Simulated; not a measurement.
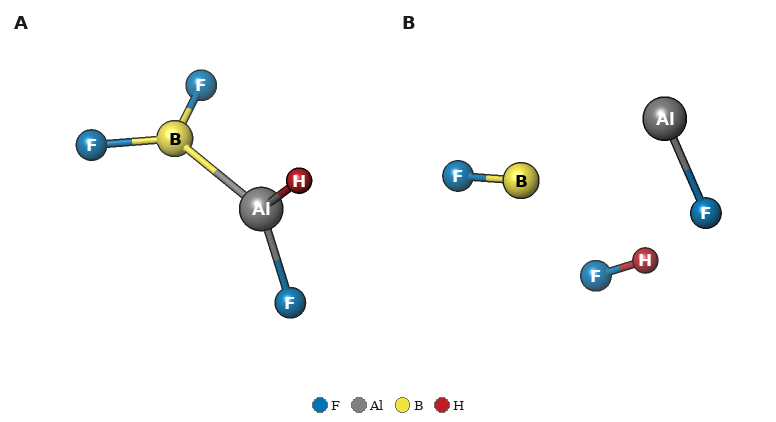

2 stationary structures of one formula. Geometries: PBE0-D4/def2-TZVP. Electronic energies: PBE0-D4/def2-TZVPP, without zero-point energy. No frequency run is at hand to confirm each as a minimum.

Question: Rank them by energy, lowest first.

Answer: A is lowest (Cs); B lies 333.3 kJ/mol above it (C1).

Of two timed runs behind this (PBE0-D4/def2-TZVPP; inputs of 6 atoms), the shorter took 2.2 s of wall time and the longer 2.5 s, on 2 threads of Arm Neoverse V2. The hosts were shared with other jobs. The program was a development build.
